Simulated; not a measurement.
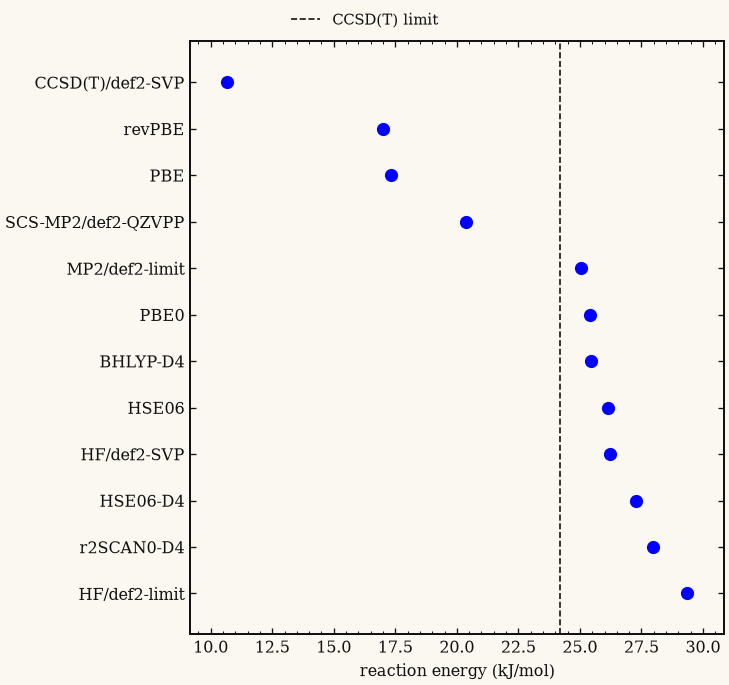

Electronic reaction energy of CH₃ClMgS (C[S][Mg][Cl]) + HF (F) → CH₃FMgS (C[S][Mg][F]) + HCl (Cl) (SMILES in brackets) at several levels (functionals in def2-TZVPP unless a basis is named), isolated molecules at PBE0-D4 triple-zeta geometries, minima by their frequencies, no zero-point or thermal terms. The line is frozen-core CCSD(T) at the basis limit (MP2 extrapolated from triple and quadruple zeta, plus CCSD(T) less MP2 in a smaller set). No dispersion term is added to revPBE, PBE, PBE0 and HSE06. The distance of CCSD(T)/def2-SVP, SCS-MP2/def2-QZVPP and HF/def2-SVP to the limit includes basis error.

> Which level comes closest to the line (CCSD(T) limit), and which misses most?

Closest MP2/def2-limit (25.0 kJ/mol), against 24.2 kJ/mol; farthest CCSD(T)/def2-SVP (10.7 kJ/mol).

> What range do the values span, the line included?

From 10.7 kJ/mol (CCSD(T)/def2-SVP) to 29.4 kJ/mol (HF/def2-limit).

Caveats: outer-core shells are correlated without core-valence functions, which makes the correlated values less sure; one conformer of each flexible molecule.
